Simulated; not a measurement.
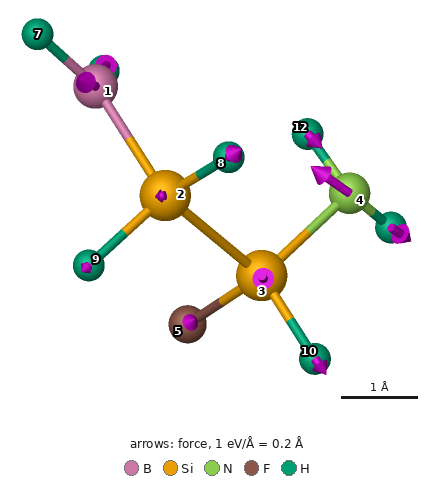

Starting geometry of BSi$_{2}$NH$_{7}$F (coarse preliminary run) with the computed forces as purple arrows. Style: ball-and-stick. Shown from a free direction.

The start comes from a force field.

Theory: RKS PBE-D4/def2-SVP.

Input file:
```yaml
crystal:
  periodic: [false, false, false]
  atoms:
    - {symbol: B, position_ang: [-0.971100, 1.165600, 1.437100]}
    - {symbol: Si, position_ang: [-0.825100, 0.950300, -0.487500]}
    - {symbol: Si, position_ang: [0.832000, -0.457600, -0.884600]}
    - {symbol: N, position_ang: [0.590100, -2.018200, -0.090600]}
    - {symbol: F, position_ang: [2.291300, 0.176300, -0.254800]}
    - {symbol: H, position_ang: [-0.298600, 0.666200, 2.173000]}
    - {symbol: H, position_ang: [-1.835600, 1.928600, 1.843600]}
    - {symbol: H, position_ang: [-2.025500, 0.409900, -1.043900]}
    - {symbol: H, position_ang: [-0.531000, 2.261600, -1.086400]}
    - {symbol: H, position_ang: [1.018800, -0.655700, -2.296200]}
    - {symbol: H, position_ang: [1.336100, -2.639600, -0.233900]}
    - {symbol: H, position_ang: [0.495700, -1.842600, 0.958200]}
basis:
  gaussian: {orbitals: def2-SVP}
hamiltonian: {xc: pbe, dispersion: d4}
relax: {f_tol: 0.03, max_steps: 200}
```

Command:
```bash
dft run in.yaml --threads 4 --pin off --events-out ev --progress --plain --max-ram 10444MiB
```

> Is this structure relaxed? If not, where do the atoms go?

It isn't relaxed: the largest force vector, on N4, is 3.43 eV/Å. The final displacements have little in common with the starting forces (cosine between the two patterns −0.01). The atom that moves furthest after the best rigid fit is H7 (1.57 Å). Largest moves by element: H 1.57 Å, F 0.44 Å, N 0.23 Å, Si 0.22 Å, B 0.12 Å. Among the contacts that change: Si2–Si3 2.210 → 2.375 Å, B1–H6 1.115 → 1.219 Å, Si2–H8 1.429 → 1.506 Å, Si3–H10 1.438 → 1.503 Å. Bond angles that change, for instance: Si3–N4–H12 107.9° → 121.7°, B1–Si2–Si3 107.8° → 94.7°, Si3–N4–H11 112.9° → 121.8°. Among other motions, groups turn about B1–Si2 by about 85°. Over 22 accepted moves (24 points after the start) the energy falls by 79.8 kJ/mol. The largest force component goes from 2.4 to 0.02 eV/Å. The line search rejected the trial steps at points 6, 22 of the run, counted from 0. Cost: 35 s on 4 threads of Arm Neoverse V1 (shared host).
